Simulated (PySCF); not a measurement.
## Atomic calculation, with input and output: Nd⁵⁴⁺

Nd⁵⁴⁺, configuration 1s2 2s2 2p2, multiplicity 3. Computed at this level: unrestricted PBE0, even-tempered 17s10p5d5f4g, non-relativistic, point nucleus (PySCF).

## Input
```python
from pyscf import gto, scf, dft, mp, cc
mol = gto.M(atom="Nd 0 0 0", charge=54, spin=2, symmetry="D2h",
            basis=gto.etbs([(0, 17, 30, 2.2), (1, 10, 39, 2.2), (2, 5, 150, 2.4), (3, 5, 220, 2.4), (4, 4, 330, 2.4)]))
mf = dft.UKS(mol, xc="PBE0")
mf.irrep_nelec = {'Ag': (2, 2), 'B1u': (1, 0), 'B2u': (1, 0)}
mf.kernel()
```

The script is an equivalent of what the driver set up; the driver started from orbitals of its own, so the log can be shorter than this script's would be, and it computed the properties (radii, ⟨L²⟩, response) afterwards. It held the occupations shell by shell, which the script's counts by irreducible representation don't always enforce.

Hardware: 1 CPU thread, shared host.

## Output (extracts)
```
damping factor = 0
level_shift factor = 0
DIIS = <class 'pyscf.scf.diis.CDIIS'>
diis_start_cycle = 1
diis_space = 10
diis_damp = 0
SCF conv_tol = 1e-09
SCF conv_tol_grad = None
number electrons alpha = 4  beta = 2
XC functionals = PBE0
    C. Adamo and V. Barone.,  J. Chem. Phys. 110, 6158 (1999)
    M. Ernzerhof and G. E. Scuseria.,  J. Chem. Phys. 110, 5029 (1999)
cycle= 1 E= -5207.13891964853  delta_E= -0.00402  |g|= 0.0158  |ddm|= 0.00712
cycle= 2 E= -5207.1389201688  delta_E= -5.2e-07  |g|= 0.000232  |ddm|= 5.3e-05
cycle= 3 E= -5207.13892016892  delta_E= -1.23e-10  |g|= 1.09e-06  |ddm|= 8.1e-07
converged SCF energy = -5207.13892016892  <S^2> = 2.0000191  2S+1 = 3.0000127
```

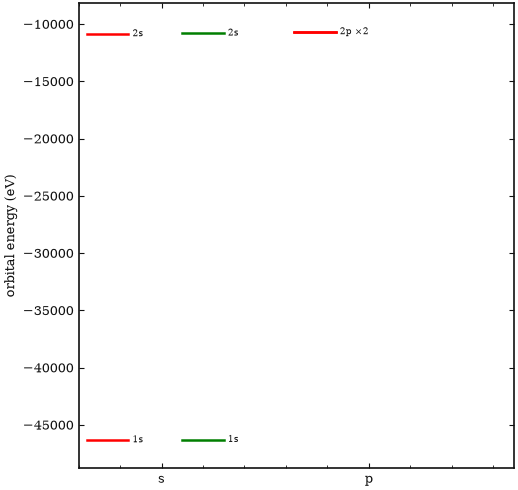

*Orbital energies of the mean field, from the top down to −46.31 keV, by angular momentum, α spin at the left of each column and β at the right; ×n counts the orbitals under one label.*

The highest filled orbital is 2p α at −10.67 keV, the lowest empty one p α at −10.60 keV.

## Key numbers

| quantity | value |
| --- | --- |
| outcome | converged |
| total energy | −5207.1389 hartree |
| kinetic energy | 5206.9658 hartree |
| ⟨S²⟩ | 2.000 |
| ⟨L²⟩ | 2.00 |
| SCF iterations | 3 |
| CPU time | 2.4 s (integrals apart) |

## Remarks

Relativity is left out, which matters for an atom this heavy.
